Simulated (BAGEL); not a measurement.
# HF/def2-SVPD (density fitting with qzvpp-jkfit) run of C2H2ClO− (SMILES C=C([O-])Cl)

What is the vertical ionisation energy of C2H2ClO− at HF/def2-SVPD (density fitting with qzvpp-jkfit)? 

Program for the calculation: BAGEL 1.2.2.

### 1 Starting point

The species is C2H2ClO− (6 atoms), meant as a singlet with charge -1. SMILES: `C=C([O-])Cl`. The coordinates come from a GFN2-xTB relaxation.

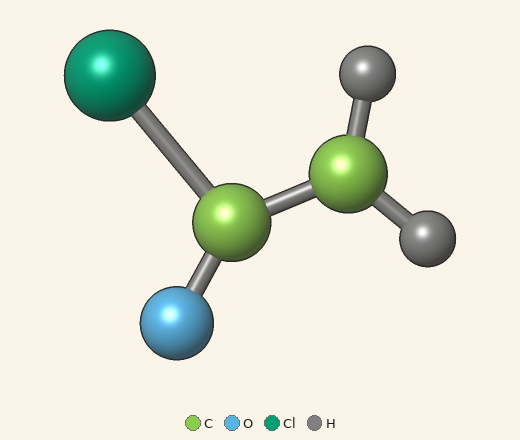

The structure, seen from a chosen angle (carbon green, oxygen blue, chlorine teal, hydrogen grey).

### 2 The energy at HF/def2-SVPD (density fitting with qzvpp-jkfit)

input.json reads:

```json
{ "bagel": [

{
  "title": "molecule",
  "basis": "def2-svpd.json",
  "df_basis": "qzvpp-jkfit",
  "angstrom": true,
  "geometry": [
    { "atom": "C", "xyz": [   -0.147890,    0.728290,   -0.151740 ] },
    { "atom": "C", "xyz": [    0.419660,   -0.448040,    0.090190 ] },
    { "atom": "O", "xyz": [    1.505550,   -0.967130,    0.191290 ] },
    { "atom": "Cl", "xyz": [   -1.065230,   -1.770870,    0.379710 ] },
    { "atom": "H", "xyz": [    0.496070,    1.575760,   -0.333680 ] },
    { "atom": "H", "xyz": [   -1.208150,    0.881980,   -0.175770 ] }
  ]
},
{ "title": "hf", "charge": -1 },
{ "title": "print", "file": "orbitals.molden", "orbitals": true }

]}
```

The basis set def2-SVPD is read from a file made from the Basis Set Exchange's data (not shown).

Run with:

```console
$ BAGEL_NUM_THREADS=1 BAGEL input.json > input.out
```

What it wrote:

```text
* using 1 threads per process

  ===============================================================
  ===============================================================

  *** Geometry ***

  { "atom" : "C", "xyz" : [     -0.279472,      1.376269,     -0.286747 ] },
  { "atom" : "C", "xyz" : [      0.793042,     -0.846673,      0.170434 ] },
  { "atom" : "O", "xyz" : [      2.845077,     -1.827611,      0.361486 ] },
  { "atom" : "Cl", "xyz" : [     -2.012993,     -3.346459,      0.717548 ] },
  { "atom" : "H", "xyz" : [      0.937436,      2.977755,     -0.630564 ] },
  { "atom" : "H", "xyz" : [     -2.283073,      1.666701,     -0.332157 ] },

  Number of auxiliary basis functions:      391

  Since a DF basis is specified, we compute 2- and 3-index integrals:
    o Being stored without compression. Storage requirement is 0.035 GB

  Number of basis functions:      106
  Number of electrons      :       39

    * METHOD: MOLECULE                             0.16

  *** RHF ***

  === Nuclear Repulsion ===
   137.1122749704

      * DIIS with orbital gradients will be used.

  === RHF iteration (def2-svpd.json) ===
      0       -610.79455295          0.01752500           0.07
      1       -610.93602597          0.01279470           0.07
      2       -611.01793756          0.00222165           0.07
      3       -611.02048667          0.00076079           0.07
      4       -611.02086132          0.00010056           0.07
      5       -611.02087056          0.00004051           0.07
      6       -611.02087233          0.00001658           0.07
      7       -611.02087281          0.00000438           0.07
      8       -611.02087285          0.00000234           0.08
      9       -611.02087285          0.00000088           0.07
     10       -611.02087285          0.00000041           0.07
     11       -611.02087285          0.00000018           0.07
     12       -611.02087285          0.00000006           0.07
     13       -611.02087285          0.00000002           0.07
     14       -611.02087285          0.00000001           0.07
    * SCF iteration converged.

    * Permanent dipole moment:
           (    0.447073,    -0.464803,     0.093929) a.u.

    * METHOD: HF                                   1.18

    * METHOD: PRINT                                0.02

  ===============================================================
```

Run time: 1.6 s. Hardware: 1 thread of Arm Neoverse V2, shared host; peak memory 0.12 GiB.

### 3 Doublet neutral C2H2ClO at the same level

calc.json reads:

```json
{ "bagel": [

{
  "title": "molecule",
  "basis": "def2-svpd.json",
  "df_basis": "qzvpp-jkfit",
  "angstrom": true,
  "geometry": [
    { "atom": "C", "xyz": [   -0.147890,    0.728290,   -0.151740 ] },
    { "atom": "C", "xyz": [    0.419660,   -0.448040,    0.090190 ] },
    { "atom": "O", "xyz": [    1.505550,   -0.967130,    0.191290 ] },
    { "atom": "Cl", "xyz": [   -1.065230,   -1.770870,    0.379710 ] },
    { "atom": "H", "xyz": [    0.496070,    1.575760,   -0.333680 ] },
    { "atom": "H", "xyz": [   -1.208150,    0.881980,   -0.175770 ] }
  ]
},
{ "title": "uhf", "nopen": 1 },
{ "title": "print", "file": "orbitals.molden", "orbitals": true }

]}
```

The basis set def2-SVPD is read from a file made from the Basis Set Exchange's data (not shown).

Run with:

```console
$ BAGEL_NUM_THREADS=1 BAGEL calc.json > calc.out
```

What it wrote:

```text
* using 1 threads per process

  ===============================================================
  ===============================================================

  *** Geometry ***

  { "atom" : "C", "xyz" : [     -0.279472,      1.376269,     -0.286747 ] },
  { "atom" : "C", "xyz" : [      0.793042,     -0.846673,      0.170434 ] },
  { "atom" : "O", "xyz" : [      2.845077,     -1.827611,      0.361486 ] },
  { "atom" : "Cl", "xyz" : [     -2.012993,     -3.346459,      0.717548 ] },
  { "atom" : "H", "xyz" : [      0.937436,      2.977755,     -0.630564 ] },
  { "atom" : "H", "xyz" : [     -2.283073,      1.666701,     -0.332157 ] },

  Number of auxiliary basis functions:      391

  Since a DF basis is specified, we compute 2- and 3-index integrals:
    o Being stored without compression. Storage requirement is 0.035 GB

  Number of basis functions:      106
  Number of electrons      :       39

    * METHOD: MOLECULE                             0.16

  *** Open-shell HF ***

  === Nuclear Repulsion ===
   137.1122749704

      * DIIS with orbital gradients will be used.

  === UHF iteration (def2-svpd.json) ===
      0       -610.73125744          0.03389413           0.13
      1       -610.81464995          0.03148820           0.13
      2       -610.85101066          0.02627443           0.13
      3       -610.94518293          0.00145003           0.13
      4       -610.94775005          0.00087635           0.15
      5       -610.94894228          0.00070419           0.14
      6       -610.95051095          0.00059532           0.14
      7       -610.95187819          0.00045500           0.14
      8       -610.95304949          0.00025026           0.13
      9       -610.95329083          0.00011381           0.13
     10       -610.95330441          0.00004414           0.13
     11       -610.95331131          0.00001488           0.13
     12       -610.95331271          0.00000800           0.13
     13       -610.95331331          0.00000384           0.13
     14       -610.95331375          0.00000212           0.13
     15       -610.95331393          0.00000099           0.13
     16       -610.95331405          0.00000071           0.13
     17       -610.95331412          0.00000049           0.13
     18       -610.95331417          0.00000032           0.13
     19       -610.95331420          0.00000020           0.13
     20       -610.95331421          0.00000012           0.13
     21       -610.95331421          0.00000006           0.14
     22       -610.95331421          0.00000003           0.13
     23       -610.95331421          0.00000001           0.13
     24       -610.95331421          0.00000001           0.14
    * SCF iteration converged.

    * S^2 (UHF) is 0.8852

    * Permanent dipole moment:
           (   -0.031625,    -1.623764,     0.340993) a.u.

    * METHOD: UHF                                  3.53

    * METHOD: PRINT                                0.02

  ===============================================================
```

It took 4.2 s on 1 thread of Arm Neoverse V2, shared host; peak memory 0.11 GiB.

### 4 What came out

At HF/def2-SVPD (density fitting with qzvpp-jkfit):

| quantity | value |
| --- | --- |
| singlet C2H2ClO−: total energy | -611.02087 Eh |
| singlet C2H2ClO−: HOMO energy | -3.68 eV |
| singlet C2H2ClO−: LUMO energy | 6.71 eV |
| singlet C2H2ClO−: HOMO–LUMO gap (to an unbound level, set by the basis) | 10.39 eV |
| doublet neutral C2H2ClO: total energy | -610.95331 Eh |
| doublet neutral C2H2ClO: dipole moment | 4.22 D |
| doublet neutral C2H2ClO: ⟨S²⟩ | 0.885 |
| vertical detachment energy (to the doublet neutral) | 1.838 eV |

**Reading.** Removing an electron at fixed nuclei costs 1.84 eV (177 kJ/mol). The negative HOMO energy of the first species, 3.68 eV, lies 1.84 eV above that difference. ⟨S²⟩ (doublet neutral C2H2ClO) is 0.89 where a pure doublet has 0.75: the reference is spin-contaminated.
